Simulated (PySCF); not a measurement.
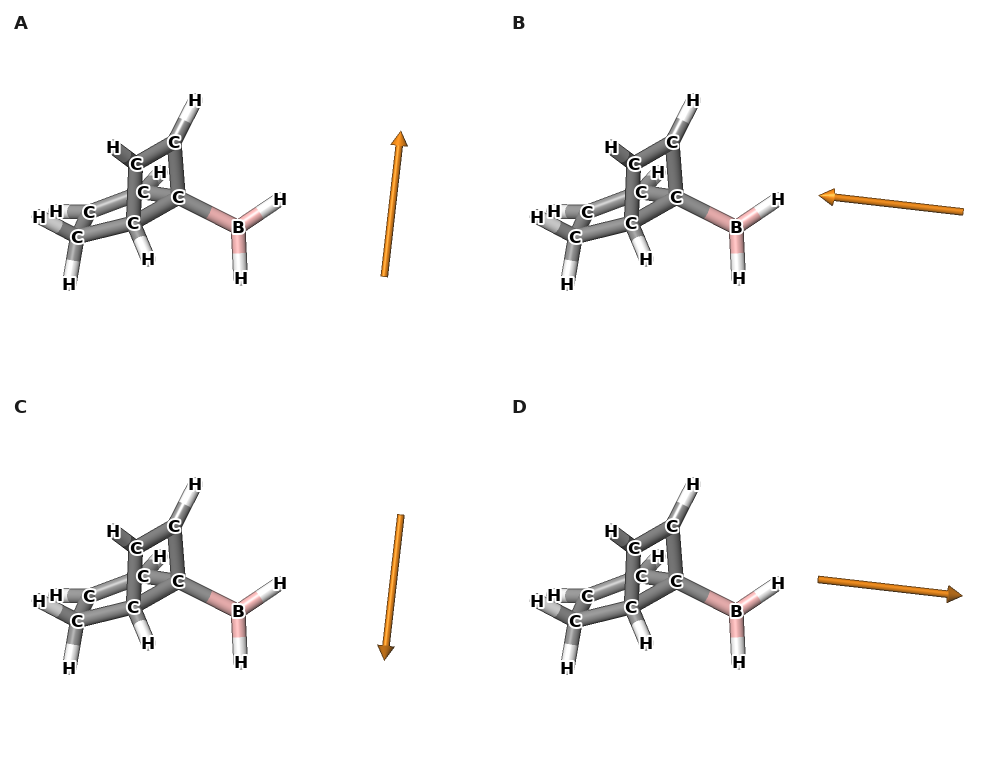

The same molecule four times, each with an arrow. The computed structure is the end point of a GFN2-xTB optimisation. No frequency run is at hand to confirm it as a minimum. Level of theory: CAM-B3LYP/def2-SVPD, gas phase (PySCF 2.14.0).

Question: Which arrow points along the dipole moment, from the negative to the positive end?

Answer: B. The dipole moment is 0.65 D.

The geometry is semi-empirical. Around B such bond lengths and angles can be off by a tenth of an ångström or more and by several degrees, and values that hang on the shape move with them.

The TDDFT CAM-B3LYP/def2-SVPD run behind this (17 atoms in its input) took 1.7 min on one thread of Intel Xeon at 2.5 GHz, with a peak memory of 1.1 GiB. The host was shared, so the time is rough.
